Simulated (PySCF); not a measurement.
## NMR shielding calculation, with input and output: C2H7BO3Si

System: C2H7BO3Si.
Method: GIAO LC-wPBE/pcSseg-1 NMR shielding, non-relativistic, IEF-PCM cyclohexane (PySCF 2.14.0).

The geometry comes from this level: GFN2-xTB. It belongs to a series of runs on one base structure; here: solvent cyclohexane; LC-wPBE/pcSseg-1; damp 0.3. Figures and captions count atoms from 1; the log counts them from 0 in places.

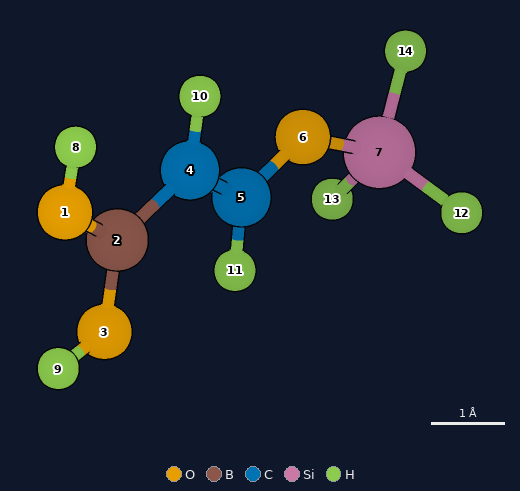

The structure (ball-and-stick view, seen at a tilt; atoms are numbered from 1 in the order of the input).

**Input**
```
{"job": {"kind": "nmr", "xc": "LC-wPBE", "basis": "pcSseg-1", "solvent": "cyclohexane", "pop": true, "scf": {"damp": 0.3}}, "charge": 0, "multiplicity": 1}
O     -3.392994     0.410420     0.012672
B     -2.181655    -0.216854    -0.049969
O     -2.172819    -1.569768    -0.048515
C     -0.828898     0.559585    -0.125605
C      0.353858    -0.049604    -0.178888
O      1.514629     0.618043    -0.264843
Si     3.073216     0.152026    -0.228224
H     -3.368725     1.365409     0.010900
H     -3.051010    -1.950935    -0.002797
H     -0.825146     1.643391    -0.142758
H      0.417948    -1.130814    -0.162195
H      3.432500    -0.321706     1.110158
H      3.324697    -0.921081    -1.192358
H      3.703722     1.411415    -0.588966
```

The first line tells a small driver script what to run in PySCF; the rest is the geometry in Å.

Machine: 1 CPU thread, shared host.

Command:
```bash
OMP_NUM_THREADS=1 python <driver script> task.json out
```

**What the program printed**
```
damping 0.30 in the first 6 cycles
final grid: 116784 points
cycle   1  E = -620.0294730145  dE =  1.178e+00  |g| = 1.026e+00  |ddm| = 3.226e+00
cycle   2  E = -620.1881474339  dE = -1.587e-01  |g| = 4.788e-01  |ddm| = 7.857e-01
cycle   3  E = -620.2184086614  dE = -3.026e-02  |g| = 2.122e-01  |ddm| = 3.466e-01
cycle   4  E = -620.2247214434  dE = -6.313e-03  |g| = 1.017e-01  |ddm| = 1.616e-01
cycle   5  E = -620.2261109228  dE = -1.389e-03  |g| = 4.834e-02  |ddm| = 7.908e-02
cycle   6  E = -620.2260877624  dE =  2.316e-05  |g| = 5.336e-02  |ddm| = 5.651e-02
cycle   7  E = -620.2259632666  dE =  1.245e-04  |g| = 6.081e-02  |ddm| = 5.828e-02
cycle   8  E = -620.2265418886  dE = -5.786e-04  |g| = 1.687e-03  |ddm| = 3.116e-02
cycle   9  E = -620.2265427108  dE = -8.222e-07  |g| = 8.546e-04  |ddm| = 1.788e-03
cycle  10  E = -620.2265430140  dE = -3.033e-07  |g| = 1.366e-04  |ddm| = 1.906e-03
cycle  11  E = -620.2265430287  dE = -1.461e-08  |g| = 7.689e-05  |ddm| = 3.960e-04
cycle  12  E = -620.2265430314  dE = -2.781e-09  |g| = 1.729e-05  |ddm| = 1.466e-04
cycle  13  E = -620.2265430316  dE = -1.364e-10  |g| = 2.412e-06  |ddm| = 4.405e-05
converged SCF energy = -620.2265430316

GIAO shielding tensors (ppm)
atom      isotropic    diamagn.    paramagn.     s11        s22        s33       span
  0 O      225.416     385.890    -160.475    124.684    275.732    275.831    151.147
  1 B       73.509     194.084    -120.576     59.273     65.231     96.022     36.748
  2 O      242.173     388.101    -145.928    149.112    282.703    294.703    145.591
  3 C       82.166     260.808    -178.643    -17.879    101.680    162.696    180.575
  4 C       19.606     254.839    -235.234   -108.521     57.570    109.768    218.289
  5 O      240.697     398.151    -157.454    136.287    244.164    341.640    205.353
  6 Si     386.940     879.520    -492.580    345.445    354.059    461.315    115.870
  7 H       27.466      31.863      -4.396     21.169     24.395     36.835     15.665
  8 H       27.634      28.484      -0.850     21.399     23.384     38.119     16.720
  9 H       26.847      34.240      -7.393     24.806     24.869     30.867      6.061
 10 H       24.491      33.402      -8.911     20.756     22.916     29.801      9.045
 11 H       26.932      29.112      -2.180     23.887     25.308     31.602      7.715
 12 H       26.872      28.989      -2.117     23.924     25.417     31.275      7.352
 13 H       26.957      28.923      -1.966     23.338     25.764     31.768      8.429
```

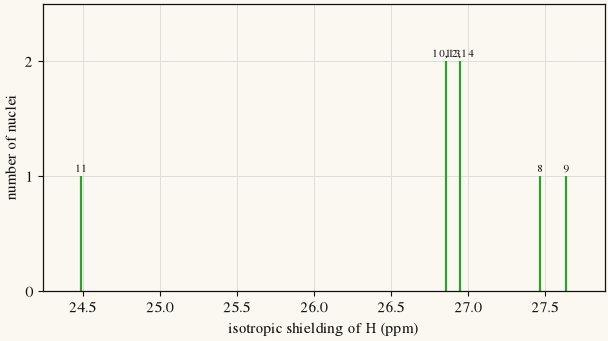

Isotropic shieldings of the hydrogen nuclei in this fixed geometry, labelled by atom number; shielding grows to the right, so chemical shift grows to the left. The least shielded is H11 (24.5 ppm), the most shielded H9 (27.6 ppm).

**Key numbers**

| quantity | value |
| --- | --- |
| outcome | converged |
| total energy | −620.226543 hartree |
| HOMO | −9.60 eV |
| LUMO | 2.02 eV |
| dipole moment | 0.58 D |
| isotropic shielding, O | 225.4 to 242.2 ppm |
| isotropic shielding, B | 73.5 ppm |
| isotropic shielding, C | 19.6 to 82.2 ppm |
| isotropic shielding, Si | 386.9 ppm |
| isotropic shielding, H | 24.5 to 27.6 ppm |
| wall time | 23 s |
| peak memory | 0.95 GiB |

**Remarks**

Settings chosen away from the usual ones: solvent cyclohexane; LC-wPBE/pcSseg-1; damp 0.3.

Hardware used: one thread of Arm Neoverse V1. The machine was shared with other jobs.
